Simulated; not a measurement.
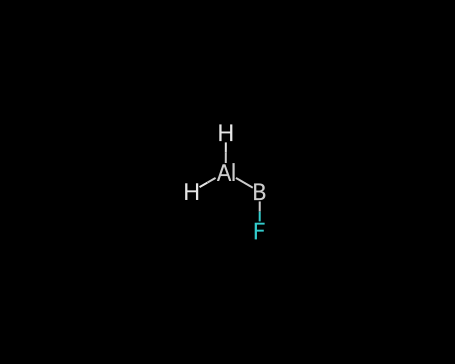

The drawing above gives the connectivity. State: neutral, doublet. The computed structure is the end point of a PBE0-D4/def2-TZVP optimisation. No frequency run is at hand to confirm it as a minimum.

Describe the 3D structure.

The molecule is AlBFH2. As SMILES it reads `F[B][AlH2]`. It is an open-shell species. All atoms lie on one plane. Coordination: 1 B linear; 1 Al trigonal planar.

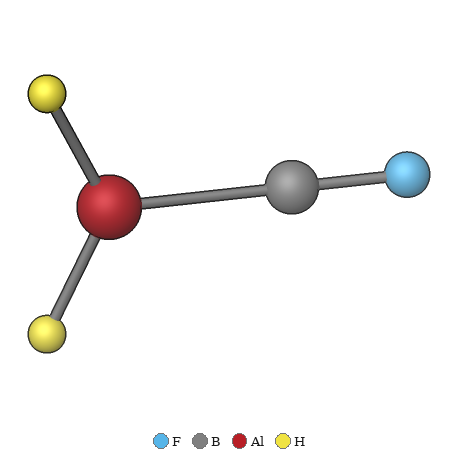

Timing: the PBE0-D4/def2-TZVP relaxation behind this (5 atoms in its input) needed 29 s (wall time) on 2 threads of virtual AMD Turin. The host was shared with other jobs. The program was a development build.
